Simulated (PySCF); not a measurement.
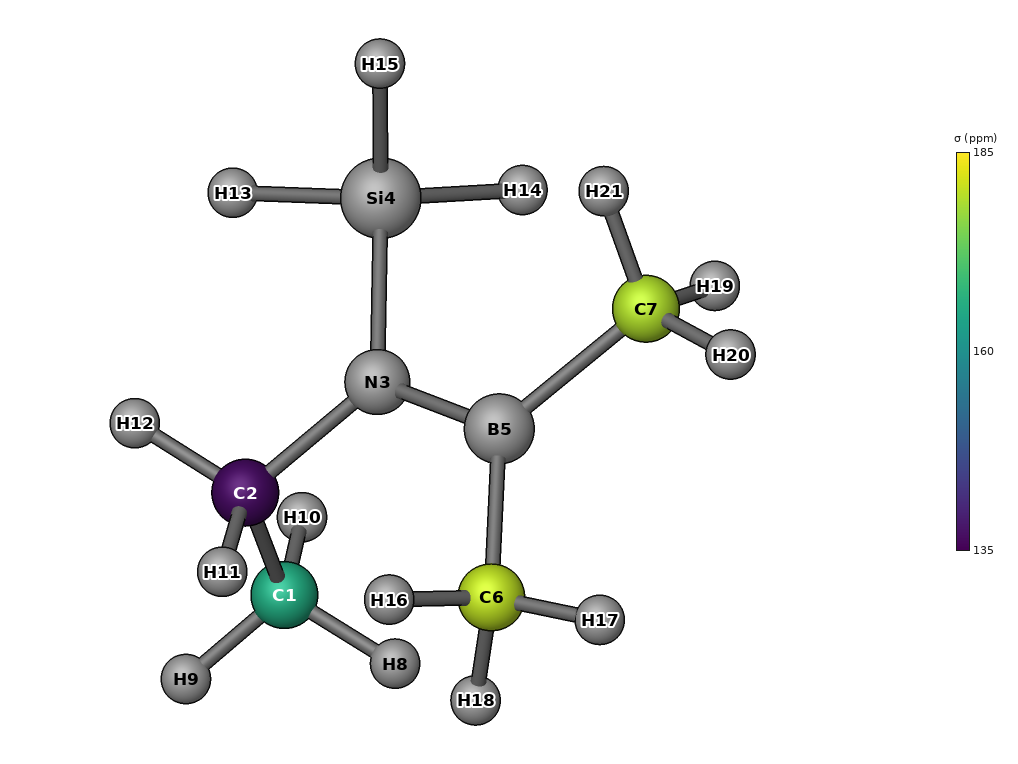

Atoms are coloured by their isotropic NMR shieldings (C only, the others grey). The geometry was computed by an optimisation with GFN2-xTB. No frequency run is at hand to confirm it as a minimum. Level of theory: GIAO PBE0/pcSseg-1 NMR shielding, non-relativistic, gas phase (PySCF 2.14.0).

### Which C atom is the most shielded (lowest chemical shift)?

C6 (180.0 ppm).

### Which C atom is the least shielded (highest chemical shift)?

C2 (136.9 ppm).

### How wide is the range of C shifts?

43.1 ppm.

List the isotropic NMR shieldings of the C atoms.

```json
{"atom": "C1", "σ (ppm)": "165.7"}
{"atom": "C2", "σ (ppm)": "136.9"}
{"atom": "C6", "σ (ppm)": "180.0"}
{"atom": "C7", "σ (ppm)": "179.0"}
```

The geometry is semi-empirical. Around B, Si such bond lengths and angles can be off by a tenth of an ångström or more and by several degrees, and values that hang on the shape move with them.

Time and hardware: the PBE0/pcSseg-1 NMR shielding run behind this (21 atoms in its input) took 33 s (wall time) on one thread (processor not recorded).
